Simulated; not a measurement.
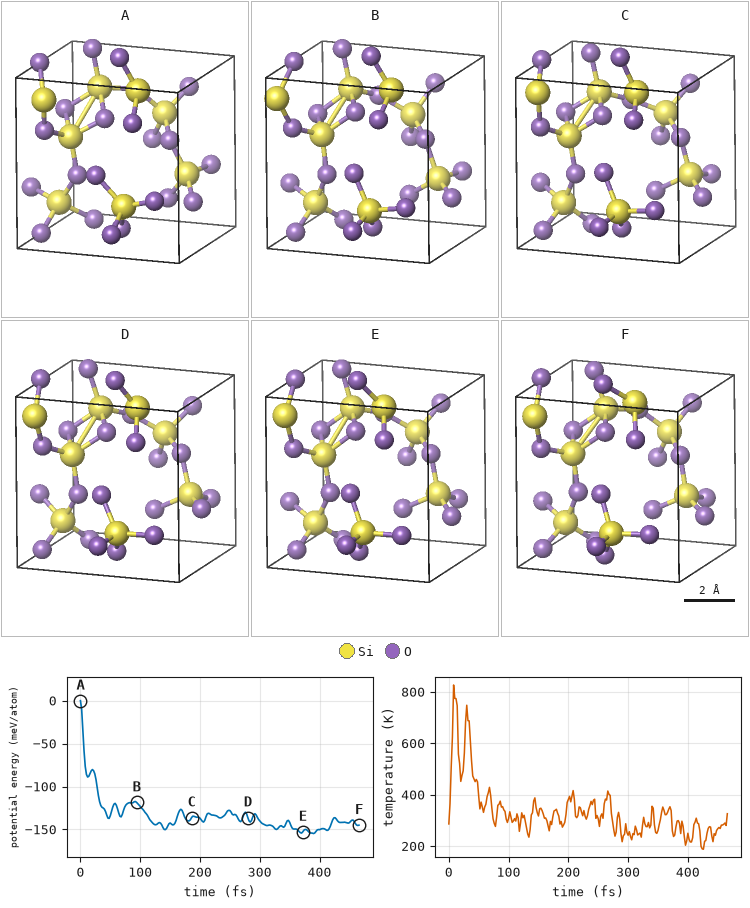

First-principles dynamics of an amorphous cell of composition Si$_{4}$O$_{7}$ (22 atoms in the cell), 466 fs long. It starts from the last geometry of an earlier run, with fresh velocities. Frames (A at 0 fs, B at 94 fs, C at 186 fs, D at 280 fs, E at 372 fs, F at 466 fs) and the history of the run. A ball-and-stick model of the simulation cell, seen slightly off an axis. Bonds to atoms that aren't drawn are left out.

Computed with DFT PBE, scalar-relativistic, plane waves, PAW. Run with plane-wave cutoff 420 eV; k-point mesh 1 × 1 × 1; Fermi-Dirac smearing 0.05 eV; volume 1.05 times that of the reference cell; set temperature 300 K; time step 2 fs.

What do the frames and curves show?

Over the second half the temperature averages 284 K (spread ±49 K). The potential energy still changes at the end, so equilibrium isn't shown. The potential energy in the second half lies on average 143 meV per atom below the first frame. The first frame is far from relaxed (forces up to 9.5 eV/Å), so much of the motion is the structure settling. The mean pressure there is −0.5 GPa. Root-mean-square distances from the starting positions over the second half, with the common drift of all atoms taken out: O 0.42 Å, Si 0.28 Å. Against the typical shortest distance between atoms in the first frame, about 1.6 Å these are wide excursions, but the first-neighbour bonds of the start all hold: the network flexes, or its layers or units shift against each other, without breaking.

Limits of the set-up: the periodic images lie only 7.0 Å apart, so the values are limited by the cell's size.

Cost: 4.4 min on 2 threads of Arm Neoverse V2, on a shared host, peak memory 0.44 GiB.
